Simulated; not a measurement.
# Run report: Ca2Pd, single-point calculation

- system: Ca2Pd (3 atoms in the cell)
- method: DFT, PBEsol, plane waves, norm-conserving potentials, spin-orbit coupling

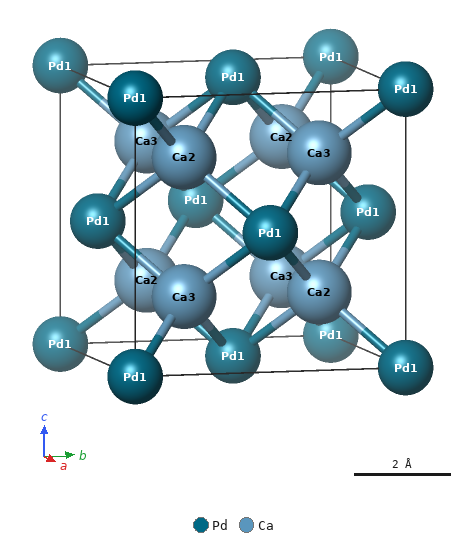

Fig. 1: The input geometry (ball-and-stick view of the cell 4 times as large as that of the calculation, set on its symmetry axes, seen slightly off an axis; atoms are numbered from 1 in the order of the input). An atom can appear more than once, as a periodic image.

### The input
```yaml
crystal:
  lattice:
    - [0.0, 2.9333027023, 2.9333027023]
    - [2.9333027023, 0.0, 2.9333027023]
    - [2.9333027023, 2.9333027023, 0.0]
  atoms:
    - { symbol: Pd, position: [0.0, 0.0, 0.0] }
    - { symbol: Ca, position: [0.25, 0.25, 0.25] }
    - { symbol: Ca, position: [0.75, 0.75, 0.75] }
kpoints:
  mp_grid: { grid: [9, 9, 9] }
  band_path:
    path:
      - [0.0, 0.0, 0.0]
      - [0.5, 0.0, 0.5]
      - [0.625, 0.25, 0.625]
      - [0.375, 0.375, 0.75]
      - [0.0, 0.0, 0.0]
      - [0.5, 0.5, 0.5]
      - [0.5, 0.25, 0.75]
      - [0.5, 0.0, 0.5]
    npoints: 14
scf:
  occupations: { method: fermi_dirac, width: 0.05 }
  max_iter: 100
hamiltonian:
  xc: pbesol
  pseudopotentials: { kind: nc }
output:
  forces: true
  stress: true
  eigenvalues: true
  populations: true
magnetization:
  spin_polarized: true
  spin_orbit: true
```

Launch command:
```bash
dft run input.yaml --threads 1 --pin off --max-ram 3072MiB --backend cpu --events-out ev --progress --plain --runs-dir out
```

### Log
```
Error: 2 input errors — fix all and re-run
  1. inconsistent input (magnetization.spin_orbit, magnetization.noncollinear): true requires noncollinear: true — spin–orbit coupling acts on 2-spinor wavefunctions; set both flags
  2. inconsistent input (magnetization.spin_orbit, hamiltonian.pseudopotentials.kind): true requires a fully-relativistic hamiltonian.pseudopotentials.kind (nc_fr or paw_fr), or kind: all_electron without datasets and paw, which then solves Dirac's equation on LAPW. paw_fr resolves this project's PAW files (source: dft) by j as it reads them
```

### Outcome

- outcome: refused by the program
- space group (tolerance 0.01 Å): Fm-3m (225)
- hardware: 1 thread of Intel Xeon (Granite Rapids), 144 GiB of memory available, shared host

### Diagnosis

The input was spoiled on purpose: spin-orbit coupling on scalar files (`magnetization` and `hamiltonian.pseudopotentials`). The program refused the input: “2 input errors — fix all and re-run 1. inconsistent input (magnetization.spin_orbit, magnetization.noncollinear): true requires noncollinear: true — spin–orbit coupling acts on 2-spinor wavefunctions; set both flags 2 …”

The run behind this (3 atoms in its input) lasted 0.02 s of wall time on one thread of Intel Xeon 6975P-C (Granite Rapids). The machine was shared with other jobs. The program was a development build.
